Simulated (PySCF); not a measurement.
```xyz
17

C    -1.3501    1.6359    0.2941
Si   -0.7605   -0.1267    0.4964
C    -2.0175   -1.3846   -0.0666
Cl   -0.3174   -0.4524    2.5173
Si    1.2461   -0.4743   -0.6384
C     2.7503    0.4012    0.0157
Cl    0.8947    0.1293   -2.6052
Cl    1.6198   -2.5200   -0.6606
H    -0.6220    2.3477    0.7109
H    -2.3119    1.7847    0.8094
H    -1.4849    1.8614   -0.7758
H    -2.9580   -1.2875    0.4976
H    -1.6242   -2.4033    0.0696
H    -2.2302   -1.2369   -1.1377
H     3.6454    0.1239   -0.5607
H     2.6112    1.4915   -0.0461
H     2.9021    0.1222    1.0702
```

Geometry: PBE0-D3(BJ)/def2-SVP.

All numbers below come from PBE0/pcSseg-1, SCF density, in a chloroform solvent model, non-relativistic in PySCF 2.14.0.

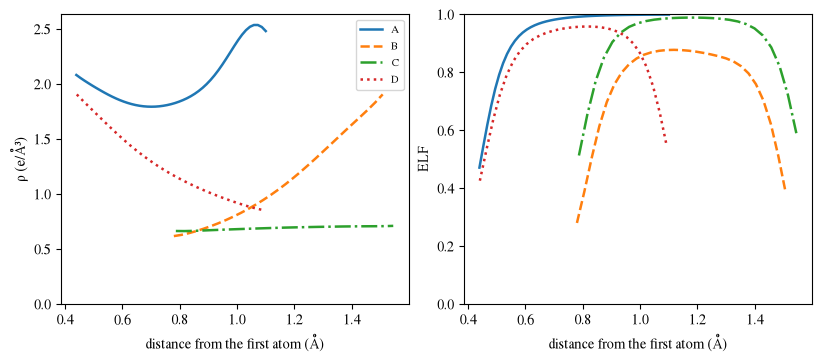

C3H9Cl3Si2. Total electron density and electron localisation function along straight lines between neighbouring atoms. The curves leave out the atomic cores.

> Which curve belongs to which contact (C–H, C–Si, Si–Cl and Si–Si)? The first atom named is at distance zero.

Curve A: C–H (1.10 Å): the density is about 1.9 e/Å³ at the midpoint; the ELF climbs to about 1 towards the hydrogen, as it does in any bond to H (a covalent bond by its length). Curve B: Si–Cl (2.08 Å): the density is about 0.87 e/Å³ at the midpoint; the ELF peaks at about 0.90 between the atoms: a shared but strongly polarised pair. Curve C: Si–Si (2.33 Å): ρ at the midpoint is about 0.7 e/Å³; the ELF peaks at about 1 between the atoms, as expected for a shared electron pair. Curve D: C–Si (1.86 Å): the density is about 0.99 e/Å³ at the midpoint; the ELF peaks at about 0.95 between the atoms: a shared electron pair.

Run time: the PBE0/pcSseg-1 NMR shielding run behind this (17 atoms in its input) took 52 s of wall time on one thread of Arm Neoverse V2, with a peak memory of 1.3 GiB. The host was shared with other jobs, which can slow a run.
